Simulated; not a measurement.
# Simulated STM of Ta(100)-c(2x2)-In, hollow site, part 3 of 3

Aim: Tersoff-Hamann images and vacuum spectra of Ta(100)-c(2x2)-In, hollow site.

Plane-wave DFT, PBE, built-in PAW (the session's first sound run).

So far, work function, upper face (eV): step 2 (relaxing the slab) 4.33; step 3 (band densities for the images) 4.35.

### 4. Another functional: hamiltonian.xc = "r2scan"

This step: plane-wave DFT, r2SCAN, built-in PAW; Tersoff-Hamann images, but for the change named below.

The geometry is kept and the functional is r2SCAN; other changes against the main runs: but for the change named below files and cutoff 420 → 500.

input.yaml

```yaml
crystal:
  lattice:
    - [4.6810468915, 0.0, 0.0]
    - [0.0, 4.6810468915, 0.0]
    - [0.0, 0.0, 25.7753946274]
  atoms:
    - { symbol: Ta, position: [0.0, 0.0, 0.3297718667] }
    - { symbol: Ta, position: [0.5, 0.5, 0.3297718667] }
    - { symbol: Ta, position: [0.0, 0.5, 0.3939803889] }
    - { symbol: Ta, position: [0.5, 0.0, 0.3939803889] }
    - { symbol: Ta, position: [0.0, 0.0, 0.458171875] }
    - { symbol: Ta, position: [0.5, 0.5, 0.458171875] }
    - { symbol: Ta, position: [0.0, 0.5, 0.522747161] }
    - { symbol: Ta, position: [0.5, 0.0, 0.524245959] }
    - { symbol: Ta, position: [0.0, 0.0, 0.5830199529] }
    - { symbol: Ta, position: [0.5, 0.5, 0.5830199529] }
    - { symbol: In, position: [0.5, 0.0, 0.6537026737] }
kpoints:
  mp_grid: { grid: [14, 14, 1] }
hamiltonian:
  xc: r2scan
scf:
  occupations: { method: fermi_dirac, width: 0.05 }
  convergence: { dr2_threshold: 1.0e-09 }
  n_extra_bands: 23
efield:
  axis: 3
  dipole_correction: true
  ramp_position: 0.97
  ramp_width: 0.06
output:
  band_densities: [{ e_range: [-0.7, 0] }, { e_range: [0, 0.7] }]
  write_potential: true
  write_density: true
  volumetric_format: npy
```

Command:

```console
dft run input.yaml --threads 4 --pin off --max-ram 6144MiB --backend cpu --events-out ev --progress --plain --runs-dir out
```

Numbers of over 12 decimals in the logs are rounded to 6 here.

Log:

```text
[...]
Crystal: 11 atoms, lattice volume = 564.796 Å³
Basis set: ecut = 500 eV, 14349 PW (Γ), exchange–correlation on 144×144×768 points (64 copies of the dense FFT grid, shifted against one another)
Bands: 95, of which v1, the nominal top of the filled ones, is band 72 counted from 1 (71 counted from 0)
Symmetry: 8 space group operations
[...]
k-points: 36 of 196
[...]
SCF iter   1: F=—  HF=-105047.950595 eV  |F-HF|=—  |Δ(HF+E_count)|=         —  Δρ=9.16e-3  dr2=8.93e0  dr2_τ=2.19e-1  ethr=1.77e-3  p=-0.011 e·Å  D=-3.68e-3 V/Å  ΔV_dip=0.09 eV  dr2_dipole=2.30e0  V_vac-E_F(+/−)=4.43/4.33 eV  ⟨swp⟩=8.9  Hψ=15992  notcnv=0  defer=177
[...]
SCF iter  12: F=-105047.859024 eV  HF=-105047.859024 eV  |F-HF|=2.04e-10  |Δ(HF+E_count)|=   1.14e-9  Δρ=2.31e-7  dr2=6.75e-10  dr2_τ=4.08e-11  ethr=1.00e-12  p=-0.056 e·Å  D=-1.80e-2 V/Å  ΔV_dip=0.46 eV  dr2_dipole=3.12e-11  V_vac-E_F(+/−)=4.53/4.06 eV  ⟨swp⟩=14.6  Hψ=15225  notcnv=0
SCF 1 converged in 12 iterations: F = -105047.859024 eV  dr2 = 6.75e-10
[...]
SCF converged after 12 iterations
Free energy (F): -105047.859024 eV
[...]
Internal energy: -105047.755641 eV  (E = F + TS)
E sigma→0 (E₀):  -105047.807332 eV
Entropy (-TS):   -0.103383 eV (-9.398 meV/atom)
Fermi energy:    3.794995 eV
Dipole field:    D = -0.017949 V/Å  (p = -0.056024 e·Å, saw-weighted, corrected)
Work function:   Φ+ = 4.5271 eV   Φ− = 4.0645 eV
[...]
--- Band table (eV; the first three rows and the last of 36) ---
  k-point 0: bands = [... 68 lower, 4.3581, 4.3581, 4.4997, 4.4997, 4.6778, 4.7160, 4.7160, 4.9473, ... 19 higher]
  k-point 1: bands = [... 68 lower, 4.2732, 4.2922, 4.4331, 4.4392, 4.5458, 4.5647, 4.7534, 4.9829, ... 19 higher]
  k-point 2: bands = [... 68 lower, 4.0428, 4.0430, 4.2393, 4.2915, 4.3086, 4.4365, 4.7219, 4.8454, ... 19 higher]
  k-point 35: bands = [... 68 lower, 3.5051, 3.5776, 3.5776, 3.6673, 4.3697, 4.4346, 4.4346, 4.4760, ... 19 higher]
--- Band densities, each state counted as filled ---
  window                                       electrons  max residual (eV)  cut levels
  e_range: [-0.7, 0]                            9.744898             4.4e-6           0
  e_range: [0, 0.7]                             8.061224             4.6e-4           0
```

It took 5.1 min on 4 threads of Arm Neoverse N1, shared host; peak memory 3.9 GiB; 20 min of CPU time.

Numbers from this step:

* energy at zero smearing: -105047.8073 eV
* work function, upper face: 4.527 eV
* work function, lower face: 4.064 eV
* dipole along the normal: -0.05602 e·Å
* decay constant at -0.7 V: 1.272 Å⁻¹
* decay constant at +0.7 V: 1.254 Å⁻¹
* step between the vacuum levels: 0.4626 eV

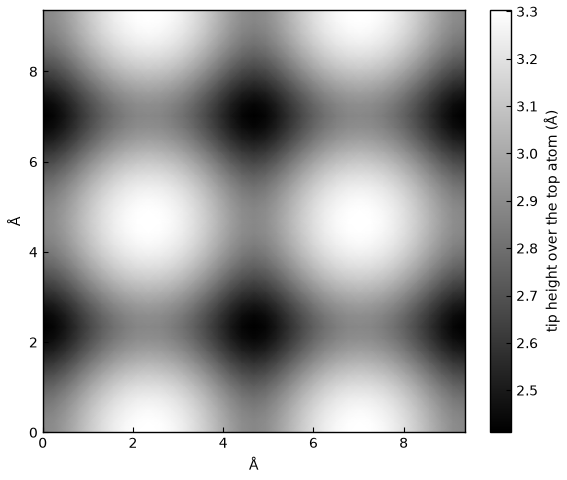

Tip height over the top atom over a1 and a2. Constant current at the density 1.478e-04 e/Å^3, sample bias -0.7 V. The cell is repeated, with its origin at the lower left corner.

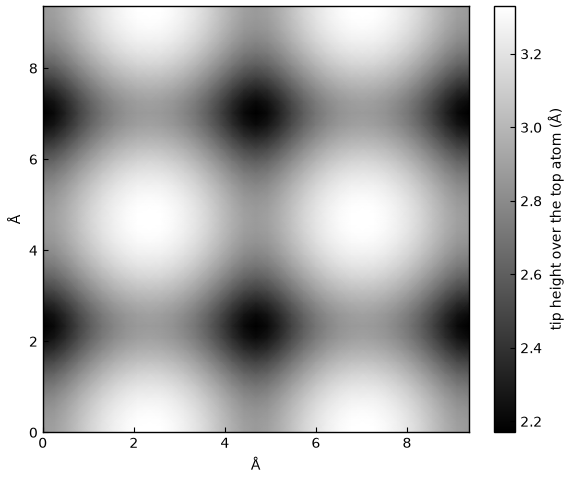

Tip height over the top atom over a1 and a2. Constant current at the density 9.902e-05 e/Å^3, sample bias +0.7 V. The cell is repeated, with its origin at the lower left corner.

The work function comes to 4.53 eV, +0.18 eV from the first level.

### 5. Another functional: hamiltonian.xc = "rpbe"

This step: plane-wave DFT, RPBE, built-in PAW; Tersoff-Hamann images, but for the change named below.

The geometry is kept and the functional is RPBE; other changes against the main runs: but for the change named below files.

Changes to input.yaml since step 4:

```diff
@@ -20,3 +20,3 @@
 hamiltonian:
-  xc: r2scan
+  xc: rpbe
 scf:
```

Log:

```text
[...]
Crystal: 11 atoms, lattice volume = 564.796 Å³
Basis set: ecut = 420 eV, 11039 PW (Γ)
Bands: 95, of which v1, the nominal top of the filled ones, is band 72 counted from 1 (71 counted from 0)
Symmetry: 8 space group operations
[...]
k-points: 36 of 196
[...]
SCF iter   1: F=—  HF=-105048.241704 eV  |F-HF|=—  |Δ(HF+E_count)|=         —  Δρ=7.34e-3  dr2=5.92e0  ethr=1.77e-3  p=-0.011 e·Å  D=-3.68e-3 V/Å  ΔV_dip=0.09 eV  dr2_dipole=1.27e0  V_vac-E_F(+/−)=4.19/4.09 eV  ⟨swp⟩=9.0  Hψ=16247  notcnv=0  defer=116
[...]
SCF iter  12: F=-105048.071392 eV  HF=-105048.071392 eV  |F-HF|=5.82e-11  |Δ(HF+E_count)|=  5.24e-10  Δρ=7.58e-8  dr2=2.28e-10  ethr=1.00e-12  p=-0.040 e·Å  D=-1.28e-2 V/Å  ΔV_dip=0.33 eV  dr2_dipole=2.68e-12  V_vac-E_F(+/−)=4.23/3.90 eV  ⟨swp⟩=2.9  Hψ=5980  notcnv=0
SCF 1 converged in 12 iterations: F = -105048.071392 eV  dr2 = 2.28e-10
[...]
SCF converged after 12 iterations
Free energy (F): -105048.071392 eV
[...]
Internal energy: -105047.962731 eV  (E = F + TS)
E sigma→0 (E₀):  -105048.017061 eV
Entropy (-TS):   -0.108662 eV (-9.878 meV/atom)
Fermi energy:    4.030637 eV
Dipole field:    D = -0.012760 V/Å  (p = -0.039828 e·Å, saw-weighted, corrected)
Work function:   Φ+ = 4.2252 eV   Φ− = 3.8963 eV
[...]
--- Band table (eV; the first three rows and the last of 36) ---
  k-point 0: bands = [... 68 lower, 4.5371, 4.5371, 4.6901, 4.6901, 4.8270, 4.9560, 4.9560, 5.0437, ... 19 higher]
  k-point 1: bands = [... 68 lower, 4.4613, 4.4663, 4.6092, 4.6287, 4.7870, 4.7880, 4.9150, 5.1356, ... 19 higher]
  k-point 2: bands = [... 68 lower, 4.2271, 4.2531, 4.4412, 4.5193, 4.5434, 4.6256, 4.8848, 5.0041, ... 19 higher]
  k-point 35: bands = [... 68 lower, 3.7243, 3.8038, 3.8038, 3.9091, 4.5703, 4.6613, 4.6613, 4.6732, ... 19 higher]
--- Band densities, each state counted as filled ---
  window                                       electrons  max residual (eV)  cut levels
  e_range: [-0.7, 0]                           10.377551             3.2e-6           0
  e_range: [0, 0.7]                             8.918367             5.0e-4           0
```

Elapsed: 2.5 min, on 4 threads; peak memory 2.6 GiB; 9.7 min of CPU time.

This step gave:

| Quantity | Value |
| --- | --- |
| energy at zero smearing | -105048.0171 eV |
| work function, upper face | 4.225 eV |
| work function, lower face | 3.896 eV |
| dipole along the normal | -0.03983 e·Å |
| decay constant at -0.7 V | 1.199 Å⁻¹ |
| decay constant at +0.7 V | 1.164 Å⁻¹ |
| step between the vacuum levels | 0.3289 eV |

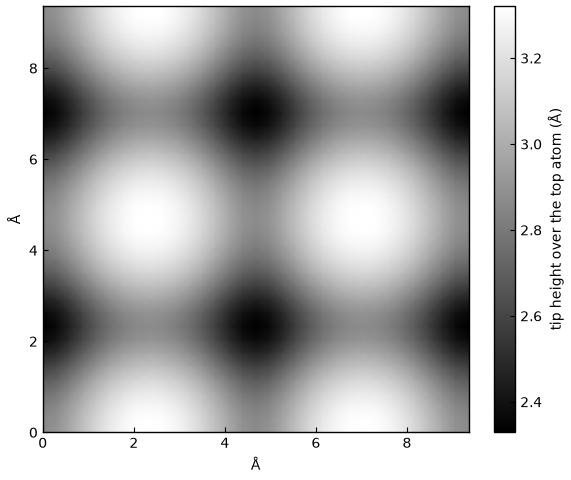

Tip height over the top atom over a1 and a2. Constant current at the density 1.884e-04 e/Å^3, sample bias -0.7 V. The cell is repeated, with its origin at the lower left corner.

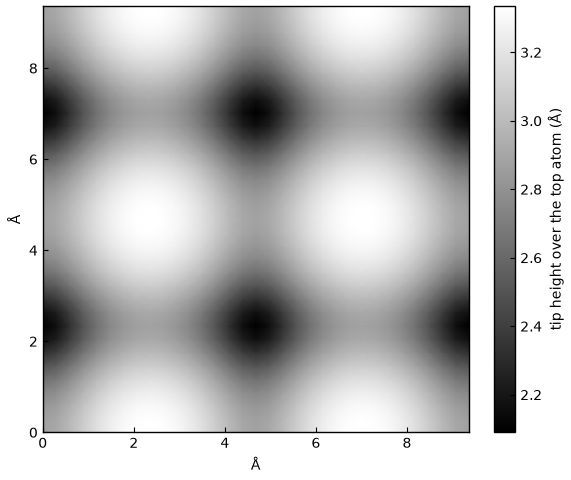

Tip height over the top atom over a1 and a2. Constant current at the density 1.285e-04 e/Å^3, sample bias +0.7 V. The cell is repeated, with its origin at the lower left corner.

The work function comes to 4.23 eV, -0.12 eV from the first level.

### 6. The same run with other settings

This step: plane-wave DFT, PBE, built-in PAW; Tersoff-Hamann images.

A run with a changed input: it repeats the earlier run that gave the images with kpoints.mp_grid.grid from [14, 14, 1] to [3, 3, 1]; its output block differs too.

Changes to input.yaml since step 5:

```diff
@@ -18,5 +18,5 @@
 kpoints:
-  mp_grid: { grid: [14, 14, 1] }
+  mp_grid: { grid: [3, 3, 1] }
 hamiltonian:
-  xc: rpbe
+  xc: pbe
 scf:
```

Log:

```text
[...]
Crystal: 11 atoms, lattice volume = 564.796 Å³
Basis set: ecut = 420 eV, 11039 PW (Γ)
Bands: 95, of which v1, the nominal top of the filled ones, is band 72 counted from 1 (71 counted from 0)
Symmetry: 8 space group operations
[...]
k-points: 3 of 9
[...]
SCF iter   1: F=—  HF=-104913.760546 eV  |F-HF|=—  |Δ(HF+E_count)|=         —  Δρ=7.77e-3  dr2=7.43e0  ethr=1.77e-3  p=-0.011 e·Å  D=-3.68e-3 V/Å  ΔV_dip=0.09 eV  dr2_dipole=2.66e0  V_vac-E_F(+/−)=4.26/4.17 eV  ⟨swp⟩=8.3  Hψ=1364  notcnv=0  defer=3
[...]
SCF iter  12: F=-104913.562254 eV  HF=-104913.562254 eV  |F-HF|=1.46e-11  |Δ(HF+E_count)|=   3.74e-9  Δρ=2.41e-7  dr2=5.06e-10  ethr=1.00e-12  p=-0.029 e·Å  D=-9.34e-3 V/Å  ΔV_dip=0.24 eV  dr2_dipole=3.21e-11  V_vac-E_F(+/−)=4.28/4.04 eV  ⟨swp⟩=14.3  Hψ=1183  notcnv=0
SCF 1 converged in 12 iterations: F = -104913.562254 eV  dr2 = 5.06e-10
[...]
SCF converged after 12 iterations
Free energy (F): -104913.562254 eV
[...]
Internal energy: -104913.420825 eV  (E = F + TS)
E sigma→0 (E₀):  -104913.491539 eV
Entropy (-TS):   -0.141429 eV (-12.857 meV/atom)
Fermi energy:    3.935430 eV
Dipole field:    D = -0.009340 V/Å  (p = -0.029151 e·Å, saw-weighted, corrected)
Work function:   Φ+ = 4.2832 eV   Φ− = 4.0424 eV
[...]
--- Band table (eV) ---
  k-point 0: bands = [... 68 lower, 4.3938, 4.3938, 4.5793, 4.5793, 4.7031, 4.8692, 4.8692, 4.9147, ... 19 higher]
  k-point 1: bands = [... 68 lower, 3.3982, 3.5080, 3.6573, 3.6764, 3.8475, 4.1690, 4.2980, 4.4601, ... 19 higher]
  k-point 2: bands = [... 68 lower, 3.7208, 3.8629, 3.9111, 3.9363, 4.0583, 4.0595, 4.4324, 4.4767, ... 19 higher]
--- Band densities, each state counted as filled ---
  window                                       electrons  max residual (eV)  cut levels
  e_range: [-0.7, 0]                           11.333333             4.7e-6           0
  e_range: [0, 0.7]                             8.000000             4.7e-4           0
```

It took 12 s on 4 threads; peak memory 0.98 GiB.

| quantity | this run | earlier run | difference |
| --- | --- | --- | --- |
| work function, upper face (eV) | 4.283 | 4.350 | -0.067 |
| work function, lower face (eV) | 4.042 | 4.024 | 0.019 |
| dipole along the normal (e·Å) | -0.02915 | -0.03948 | 0.010 |
| decay constant at -0.7 V (Å⁻¹) | 1.218 | 1.221 | -0.0026 |
| corrugation at -0.7 V, setpoint from 3 Å (Å) | 0.8443 | 0.9688 | -0.12 |
| decay constant at +0.7 V (Å⁻¹) | 1.181 | 1.186 | -0.0053 |

What moves beyond 0.01 in its unit (for the dipole 0.5 % and 5e-5 e·Å, for corrugations under 0.1 Å a tenth of their size): dipole along the normal (+0.0103 e·Å), corrugation at -0.7 V, setpoint from 3 Å (-0.124 Å), work function, upper face (-0.0665 eV) and work function, lower face (+0.0187 eV).

The change shows in the results, which are not taken further.

### 7. Varying the input: efield.amplitude = -0.1

Another changed input: it repeats the earlier run that gave the images with efield.amplitude to -0.1; its output block differs too.

Changes to input.yaml since step 6:

```diff
@@ -18,3 +18,3 @@
 kpoints:
-  mp_grid: { grid: [3, 3, 1] }
+  mp_grid: { grid: [14, 14, 1] }
 hamiltonian:
@@ -30,2 +30,3 @@
   ramp_width: 0.06
+  amplitude: -0.1
 output:
```

Log:

```text
[...]
Crystal: 11 atoms, lattice volume = 564.796 Å³
Basis set: ecut = 420 eV, 11039 PW (Γ)
Bands: 95, of which v1, the nominal top of the filled ones, is band 72 counted from 1 (71 counted from 0)
Symmetry: 8 space group operations
[...]
k-points: 36 of 196
[...]
SCF iter   1: F=—  HF=-104923.736320 eV  |F-HF|=—  |Δ(HF+E_count)|=         —  Δρ=4.26e-2  dr2=1.44e2  ethr=3.10e-3  p=-0.134 e·Å  D=-4.29e-2 V/Å  ΔV_dip=1.11 eV  dr2_dipole=1.50e-3  V_vac-E_F(+/−)=6.42/7.68 eV  ⟨swp⟩=9.6  Hψ=17065  notcnv=0  defer=54
[...]
SCF iter  16: F=-104913.716425 eV  HF=-104913.716425 eV  |F-HF|=9.60e-10  |Δ(HF+E_count)|=   1.67e-9  Δρ=2.00e-7  dr2=3.71e-10  ethr=1.00e-12  p=-0.184 e·Å  D=-5.90e-2 V/Å  ΔV_dip=1.52 eV  dr2_dipole=1.53e-12  V_vac-E_F(+/−)=3.67/4.52 eV  ⟨swp⟩=20.6  Hψ=19174  notcnv=0
SCF 1 converged in 16 iterations: F = -104913.716425 eV  dr2 = 3.71e-10
[...]
SCF converged after 16 iterations
Free energy (F): -104913.716425 eV
[...]
Internal energy: -104913.607596 eV  (E = F + TS)
E sigma→0 (E₀):  -104913.662010 eV
Entropy (-TS):   -0.108828 eV (-9.893 meV/atom)
Fermi energy:    3.952043 eV
Dipole field:    D = -0.058976 V/Å  (p = -0.184080 e·Å, saw-weighted, corrected)
Work function:   not extracted (applied field tilts the vacuum); planar V_es + V_field profile in the machine report
[...]
--- Band table (eV; the first three rows and the last of 36) ---
  k-point 0: bands = [... 68 lower, 4.4494, 4.4494, 4.6050, 4.6050, 4.7351, 4.8890, 4.8890, 4.9534, ... 19 higher]
  k-point 1: bands = [... 68 lower, 4.3747, 4.3773, 4.5204, 4.5442, 4.7137, 4.7185, 4.8280, 5.0581, ... 19 higher]
  k-point 2: bands = [... 68 lower, 4.1393, 4.1682, 4.3584, 4.4476, 4.4655, 4.5475, 4.7991, 4.9193, ... 19 higher]
  k-point 35: bands = [... 68 lower, 3.6398, 3.7192, 3.7192, 3.8339, 4.4993, 4.5862, 4.5862, 4.5940, ... 19 higher]
--- Band densities, each state counted as filled ---
  window                                       electrons  max residual (eV)  cut levels
  e_range: [-0.7, 0]                           10.418367             4.9e-6           0
  e_range: [0, 0.7]                             9.000000             3.5e-4           0
```

The job ended after 3.8 min (4 threads; peak memory 2.6 GiB; 15 min of CPU time).

Numbers from this step:

| Quantity | Value |
| --- | --- |
| energy at zero smearing | -104913.6620 eV |
| dipole along the normal | -0.1841 e·Å |
| decay constant at -0.7 V | 1.183 Å⁻¹ |
| decay constant at +0.7 V | 1.145 Å⁻¹ |

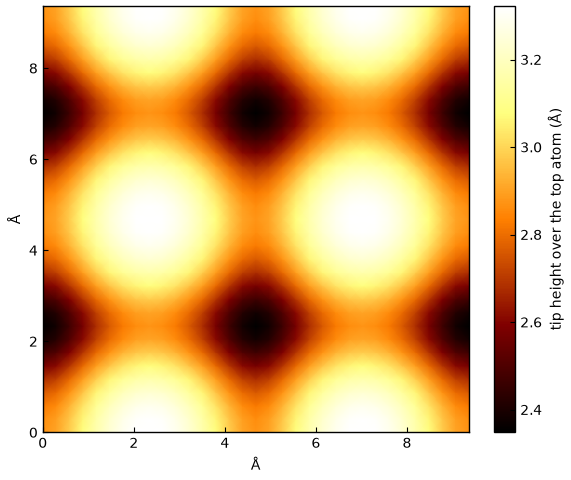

Tip height over the top atom over a1 and a2. Constant current at the density 1.871e-04 e/Å^3, sample bias -0.7 V. The cell is repeated, with its origin at the lower left corner.

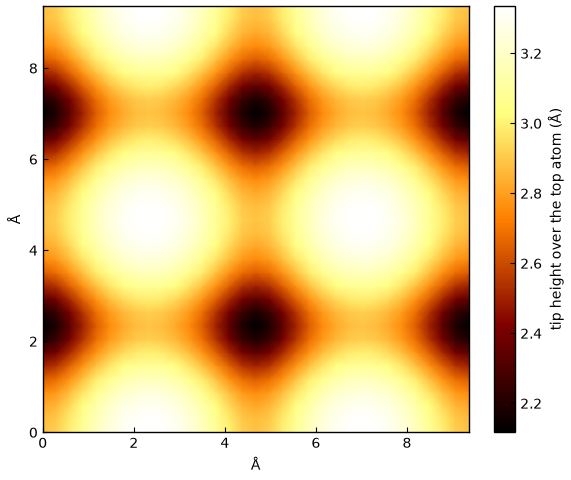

Tip height over the top atom over a1 and a2. Constant current at the density 1.293e-04 e/Å^3, sample bias +0.7 V. The cell is repeated, with its origin at the lower left corner.

| quantity | this run | earlier run | difference |
| --- | --- | --- | --- |
| dipole along the normal (e·Å) | -0.1841 | -0.03948 | -0.14 |
| decay constant at -0.7 V (Å⁻¹) | 1.183 | 1.221 | -0.038 |
| corrugation at -0.7 V, setpoint from 3 Å (Å) | 0.9844 | 0.9688 | 0.016 |
| decay constant at +0.7 V (Å⁻¹) | 1.145 | 1.186 | -0.041 |
| corrugation at +0.7 V, setpoint from 3 Å (Å) | 1.230 | 1.208 | 0.022 |

The applied field differs between the two, so the dipoles differ in any case.

Besides the dipole, what moves beyond 0.01 in its unit (for the dipole 0.5 % and 5e-5 e·Å, for corrugations under 0.1 Å a tenth of their size): decay constant at +0.7 V (-0.0408 Å⁻¹), decay constant at -0.7 V (-0.0377 Å⁻¹), corrugation at +0.7 V, setpoint from 3 Å (+0.0217 Å) and corrugation at -0.7 V, setpoint from 3 Å (+0.0157 Å).

### 8. Summary of results

```
work function                                                         : 4.35 eV
filled states, sample bias -0.2 V, setpoint the mean density at 3 Å   : corrugation 0.88 Å, highest over In
filled states, sample bias -0.2 V, setpoint the mean density at 4.5 Å : corrugation 0.49 Å, highest over In
filled states, sample bias -0.7 V, setpoint the mean density at 3 Å   : corrugation 0.97 Å, highest over In
filled states, sample bias -0.7 V, setpoint the mean density at 4.5 Å : corrugation 0.56 Å, highest over In
filled states, sample bias -1.5 V, setpoint the mean density at 3 Å   : corrugation 0.97 Å, highest over In
filled states, sample bias -1.5 V, setpoint the mean density at 4.5 Å : corrugation 0.57 Å, highest over In
empty states, sample bias +0.2 V, setpoint the mean density at 3 Å    : corrugation 1.0 Å, highest over In
empty states, sample bias +0.2 V, setpoint the mean density at 4.5 Å  : corrugation 0.59 Å, highest over In
empty states, sample bias +0.7 V, setpoint the mean density at 3 Å    : corrugation 1.2 Å, highest over In
empty states, sample bias +0.7 V, setpoint the mean density at 4.5 Å  : corrugation 0.70 Å, highest over In
empty states, sample bias +1.5 V, setpoint the mean density at 3 Å    : corrugation 1.5 Å, highest over In
empty states, sample bias +1.5 V, setpoint the mean density at 4.5 Å  : corrugation 0.83 Å, highest over In
```

In words: The bright spots lie over In in the filled states and over In in the empty states, with corrugations from 0.49 to 1.5 Å. Between 3 and 5 Å the density falls as exp(−2κz) with κ from 1.12 to 1.23 Å⁻¹, so the current drops by a factor of 9.3 to 12 per ångström. The Tersoff-Hamann model takes an s-wave tip and leaves out forces between tip and sample. The in-plane cell was held at the value typed in, not relaxed. Spin-orbit coupling is left out, which matters for the bands of elements this heavy.

[Logs are printed without paths, hosts, clocks, repeated set-up lines and the standing remarks that a program may print on its own settings, such as how far it seeks lower states.]

[Hosts, paths, dates, database ids (printed as entryN), source tags and the programs' standing remarks are cut or masked in the printed files.]
